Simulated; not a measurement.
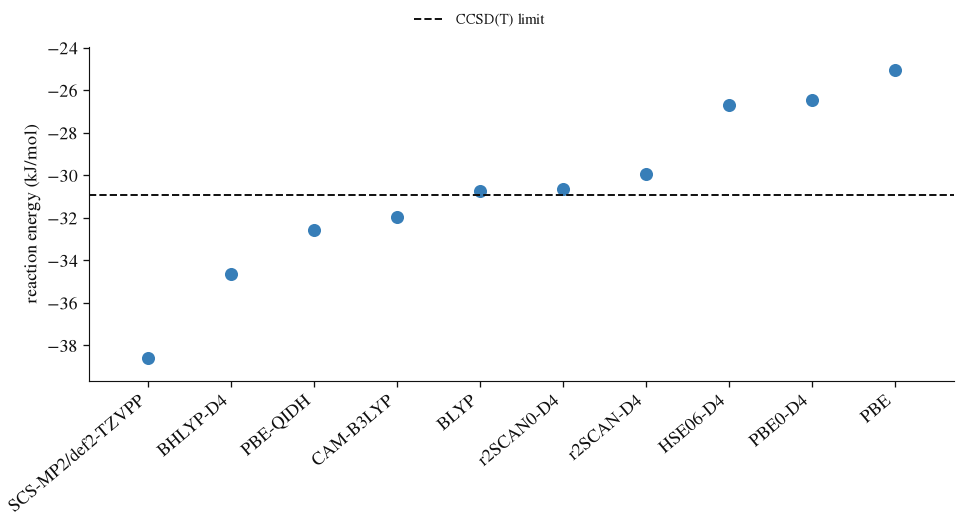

Electronic reaction energy of CH₇ClGeSi (C[SiH](Cl)[GeH3]) + H₂S₂ (SS) → GeH₄S₂ (S[S][GeH3]) + CH₅ClSi (C[SiH2]Cl) (SMILES in brackets) at several levels (functionals in def2-TZVPP unless a basis is named), isolated molecules at PBE0-D4 triple-zeta geometries, minima by their frequencies, no zero-point or thermal terms. The line is frozen-core CCSD(T) at the basis limit (MP2 extrapolated from triple and quadruple zeta, plus CCSD(T) less MP2 in a smaller set). PBE-QIDH holds a correlation term that converges slowly with the basis, so part of the distance to the limit is basis error. No dispersion term is added to PBE-QIDH, CAM-B3LYP, BLYP and PBE. The distance of SCS-MP2/def2-TZVPP to the limit includes basis error.

### What do zero-point energy and temperature add?

Zero-point change 1.5 kJ/mol; at 298.15 K and 1 bar the CCSD(T) limit plus thermal terms gives an enthalpy of reaction of −31.0 and a free energy of −31.4 kJ/mol (harmonic PBE0-D4 modes, ideal gas).

### Give the values.

```
             level  kJ/mol  less CCSD(T) limit
SCS-MP2/def2-TZVPP   −38.6                −7.7
          BHLYP-D4   −34.6                −3.7
          PBE-QIDH   −32.6                −1.6
         CAM-B3LYP   −32.0                −1.0
              BLYP   −30.7                 0.2
        r2SCAN0-D4   −30.6                 0.3
         r2SCAN-D4   −29.9                 1.0
          HSE06-D4   −26.7                 4.2
           PBE0-D4   −26.5                 4.5
               PBE   −25.1                 5.9
     CCSD(T) limit   −30.9                 0.0
```

Note: no scalar relativity up to krypton; outer-core shells are correlated without core-valence functions, which makes the correlated values less sure.
